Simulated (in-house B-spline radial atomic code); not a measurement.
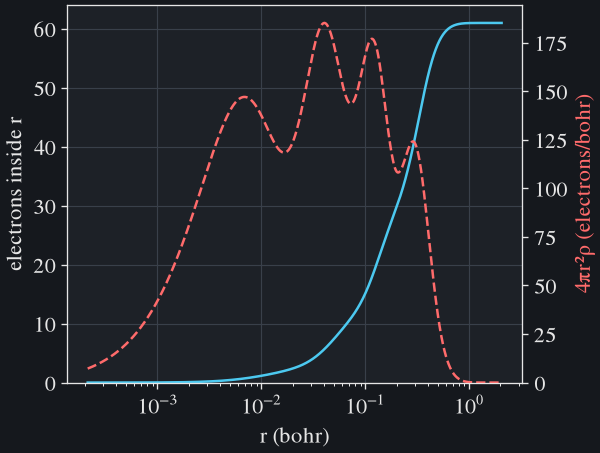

The Pu³³⁺ ion in the configuration [Kr] 4d10 4f14 5s1 (high spin). Method: scalar-relativistic (spin-free one-electron X2C) SCAN, spin-polarised, spherical fractional occupations, Fermi nucleus, basis-set limit; computed with an in-house B-spline radial code. Radial functions and radii carry no picture-change correction.

The plot shows the number of electrons inside radius r (solid) and the radial density 4πr²ρ (dashed).

Q: What does the plot show?

Answer: The count levels off at 61 electrons. Half of them lie within 0.207 bohr, 90 % within 0.444 bohr and 99 % within 0.677 bohr. The radial density has minima at 0.017, 0.073 and 0.21 bohr, where the count stands at 2.0, 10.9 and 30.5; these part the shells that the density resolves.

The run behind this needed 0.52 s on one thread (processor not recorded).
